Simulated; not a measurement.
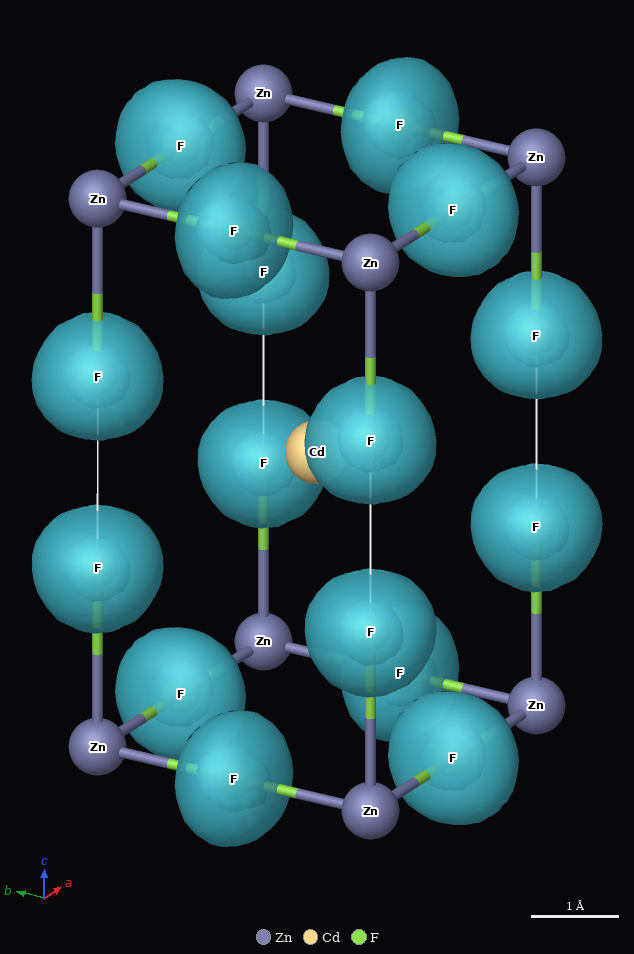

Figure. ZnCdF$_{4}$. Isosurface of the electron localisation function at 0.75 (cyan), seen at an oblique angle. Only the valence region is drawn (cores and ρ < 0.01 e/Å³ removed). Sticks mark near contacts.

Space group P4/mmm; a structure generated by program, which may or may not match a known phase.

The calculation used DFT PBE, scalar-relativistic, plane waves, PAW.

Core electrons are frozen (PAW), and the valence fields are smoothed inside the atomic spheres.

What do the ELF domains correspond to?

Answer. At this value the surface marks out four regions wrapped around F (the valence shell of each), counted in one cell of 6 atoms. Regions shared between cells count once.

Values along some short contacts:
Zn–F (1.84 Å): the ELF peaks at about 0.80 in the valence shell of F, 0.6 Å from its nucleus, and is about 0.20 at the midpoint (no localised pair shows between them). Cd–F (2.87 Å): the ELF is about 0.05 at the midpoint (no localised pair shows between them).

Cost: the PBE cell relaxation behind this (6 atoms in its input) took 3 min (wall time) on one thread of Arm Neoverse N1, with a peak memory of 0.51 GiB. The host was shared, so the time is rough. The program was a development build.
